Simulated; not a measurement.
A series of calculations on AlPH₅OCl

**1. Relaxation**

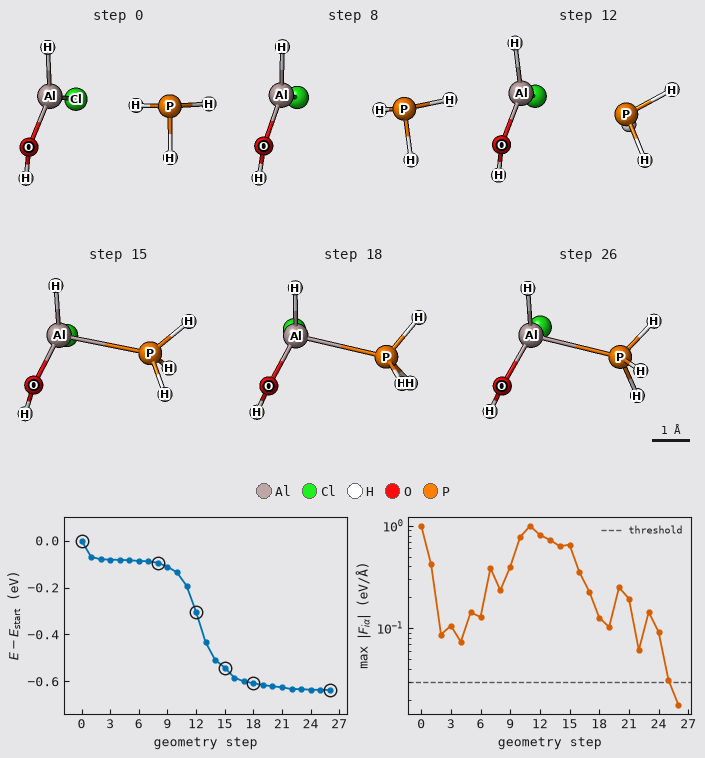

Frames of a relaxation of AlPH5OCl, marked on the history of the run. The picture is a ball-and-stick view, seen at a tilt.

The run was meant to prepare an end point of a later path (reaction) calculation, from a guessed geometry; whether the relaxed structure still is that end point isn't judged here.

Computed with RKS PBE0/def2-SVP.

Input file:
```yaml
crystal:
  periodic: [false, false, false]
  atoms:
    - { symbol: Al, position_ang: [0.060337, -0.376787, 0.048757] }
    - { symbol: Cl, position_ang: [-0.055165, -0.871486, 2.183692] }
    - { symbol: H, position_ang: [1.423944, 0.000687, -0.617909] }
    - { symbol: O, position_ang: [-1.340074, -0.485972, -0.901366] }
    - { symbol: H, position_ang: [-2.20471, -0.783928, -0.609494] }
    - { symbol: P, position_ang: [-0.258902, 2.953399, 1.005671] }
    - { symbol: H, position_ang: [-1.685696, 2.976499, 0.954709] }
    - { symbol: H, position_ang: [-0.219444, 3.376572, 2.369875] }
    - { symbol: H, position_ang: [-0.233689, 1.584016, 1.418466] }
basis:
  gaussian: { orbitals: def2-SVP }
hamiltonian:
  xc: pbe0
relax:
  f_tol: 0.03
  max_steps: 50
output:
  orbitals: {}
```

Run as
```bash
dft run input.yaml --threads 2 --pin off --max-ram 3072MiB --backend cpu --events-out ev --progress --plain --runs-dir out
```

What happens along the run?

Answer. After 26 geometry steps the energy has fallen by 0.636 eV. The largest force component goes from 1 to 0.018 eV/Å. The atom that moves furthest after the best rigid fit is H9 (1.68 Å). By element the largest moves are H 1.68 Å, P 0.84 Å, Cl 0.35 Å, Al 0.33 Å, O 0.11 Å. Near-neighbour distances that change, for instance: Al1–P6 3.480 → 2.566 Å, Al1–Cl2 2.195 → 2.147 Å, Al1–O4 1.696 → 1.713 Å, Al1–H3 1.564 → 1.581 Å. New bonds form, among them: Al1–P6 (3.48 → 2.57 Å). Among the angles between lasting bonds that change: H8–P6–H9 90.4° → 98.9°, H7–P6–H9 92.5° → 99.1°, H7–P6–H8 93.3° → 99.0°. The run took 62 s on 2 threads of Arm Neoverse V1, on a shared host, peak memory 0.19 GiB. From step 0 to 8: Cl2 moves most (0.39 Å), energy −0.094 eV. From step 8 to 12: H9 moves most (0.76 Å), energy −0.209 eV. From step 12 to 15: H8 moves most (0.41 Å), energy −0.238 eV. From step 15 to 18: H9 moves most (0.43 Å), energy −0.066 eV. From step 18 to 26: H8 moves most (0.42 Å), energy −0.029 eV.

Limits of the set-up: the start holds two separate molecules, 2.4 Å apart at their closest, whose relative position is a soft coordinate and is computed without a dispersion correction.

**2. Relaxation**

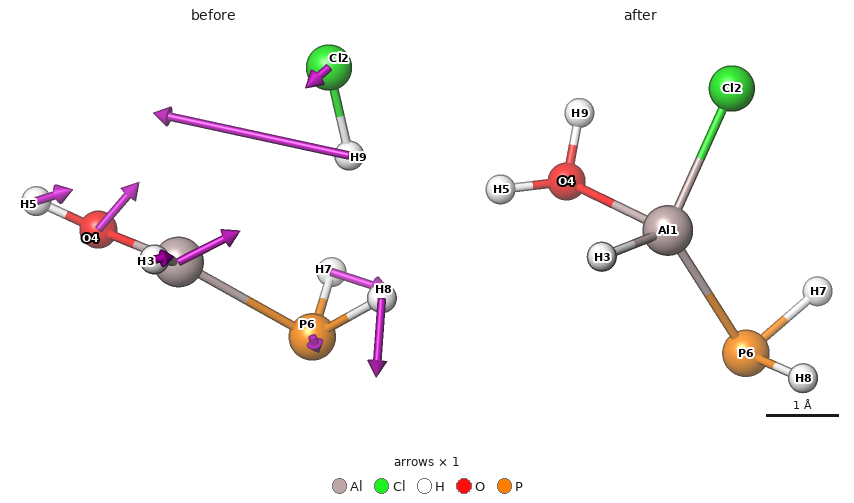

The structure of AlPH5OCl before (left) and after (right) a relaxation, at one scale. The purple arrows give the displacements, at their true length.

The picture is a ball-and-stick view, seen at a tilt.

The run was meant to prepare an end point of a later path (reaction) calculation, from a guessed geometry; whether the relaxed structure still is that end point isn't judged here.

Level of theory: RKS PBE0/def2-SVP.

The input:
```yaml
crystal:
  periodic: [false, false, false]
  atoms:
    - { symbol: Al, position_ang: [-0.187287, 0.552609, -0.282356] }
    - { symbol: Cl, position_ang: [-0.251209, -0.039127, 3.090338] }
    - { symbol: H, position_ang: [1.228755, -0.124327, -0.506561] }
    - { symbol: O, position_ang: [-1.646586, -0.15317, -0.802109] }
    - { symbol: H, position_ang: [-1.764686, -1.029858, -1.171039] }
    - { symbol: P, position_ang: [-0.427807, 2.733102, 0.389245] }
    - { symbol: H, position_ang: [-1.592958, 2.568098, 1.196259] }
    - { symbol: H, position_ang: [0.509356, 2.726416, 1.467414] }
    - { symbol: H, position_ang: [-0.380978, 1.139256, 2.471209] }
basis:
  gaussian: { orbitals: def2-SVP }
hamiltonian:
  xc: pbe0
relax:
  f_tol: 0.03
  max_steps: 50
output:
  orbitals: {}
```

Run as
```bash
dft run input.yaml --threads 2 --pin off --max-ram 3072MiB --backend cpu --events-out ev --progress --plain --runs-dir out
```

Q: What changed between the two?

A: After 41 accepted moves (46 points after the start) the energy has fallen by 1.403 eV. The largest force component goes from 0.92 to 0.013 eV/Å. The line search rejected the trial steps at points 4, 11, 14, 20, 23 of the run, counted from 0. The largest move after the best rigid fit is that of H9, 2.92 Å. Largest moves by element: H 2.92 Å, Al 0.99 Å, O 0.89 Å, Cl 0.46 Å, P 0.29 Å. Near-neighbour distances that change, for instance: O4–H9 3.740 → 0.973 Å, Al1–Cl2 3.425 → 2.169 Å, Cl2–H9 1.337 → 2.555 Å, Al1–O4 1.702 → 2.010 Å. New bonds form, among them: Al1–Cl2 (3.42 → 2.17 Å), O4–H9 (3.74 → 0.97 Å). Bonds break, among them: Cl2–H9 (1.34 → 2.56 Å). Among the angles between lasting bonds that change: H3–Al1–O4 123.1° → 99.5°, Al1–O4–H5 127.0° → 116.7°, O4–Al1–P6 113.2° → 105.1°.

**3. Path**

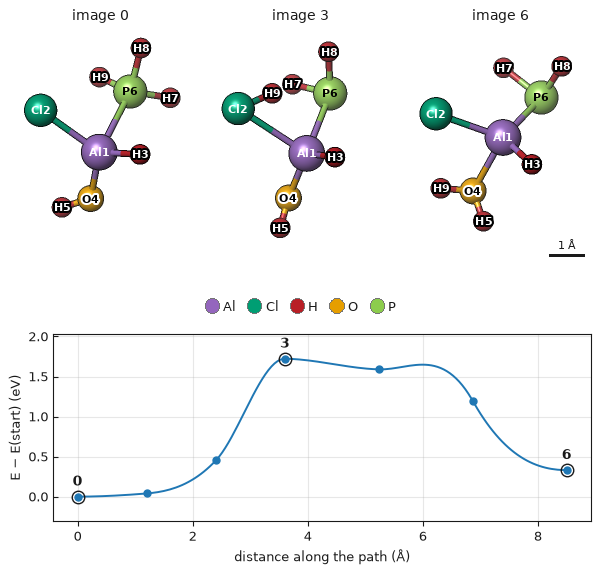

A search for the minimum-energy path of AlPH₅OCl by the nudged elastic band. Images are numbered from 0 (start) to 6 (end). The picture is a ball-and-stick view, seen from a free direction.

Theory: RKS PBE0/def2-SVP. Run with 5 movable images; climbing image; force threshold 0.05 eV/Å; iteration limit 60; starting path through a guess of the saddle point.

> Describe the mechanism and the energy profile.

Forward barrier 1.72 eV, backward barrier 1.39 eV, with image 3 at the top; the reaction energy is +0.33 eV. A hydrogen atom shifts from one atom to another. Breaking: P6–H9 (1.42 → 2.02 at the top → 4.07 Å). Forming: O4–H9 (3.90 → 3.14 at the top → 0.97 Å). The band converged in 22 iterations. The largest component of the band force went from 18 to 0.05 eV/Å. The climbing image converged on the top of the path. Its vibrational analysis gives one imaginary mode (413i cm⁻¹), as a transition state must have.

Cost: 3.9 min on 2 threads of Arm Neoverse V1 (shared host), peak memory 0.2 GiB.
